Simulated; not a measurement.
```yaml
crystal:
  periodic: [false, false, false]
  atoms:
    - {symbol: N, position_ang: [-1.214695, -0.525303, -0.253837]}
    - {symbol: Si, position_ang: [0.207019, 0.163245, -0.280378]}
    - {symbol: O, position_ang: [1.286863, 0.311587, 1.344977]}
    - {symbol: H, position_ang: [-1.819342, -0.633574, -1.052647]}
    - {symbol: H, position_ang: [1.311543, 0.852696, -0.979674]}
    - {symbol: H, position_ang: [0.886553, -0.061114, 2.136589]}
basis:
  gaussian: {orbitals: def2-TZVPP}
correlation: {method: ccsd_t}
```

Geometry: moved along internal coordinates away from the minimum.

What structure does this define?

Formula H3NOSi. SMILES: `[H]/N=[SiH]/O`. It has no ring. Among its groups: Si–H bond, Si–O bond. All atoms lie on one plane. Coordination, clear cases only: 1 N bent; 1 O bent.

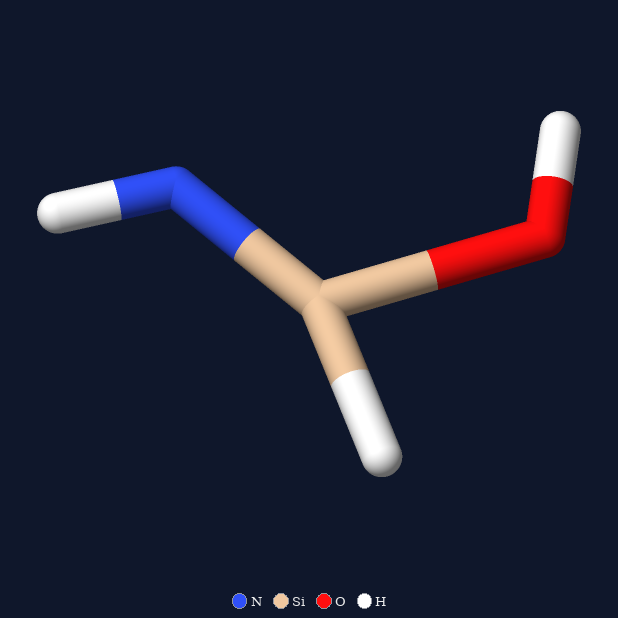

Simulated data, not a measurement (program: the program).

Time and hardware: the CCSD(T)/def2-TZVPP run behind this (6 atoms in its input) took 12 s on 2 threads (processor not recorded). The program was a development build.
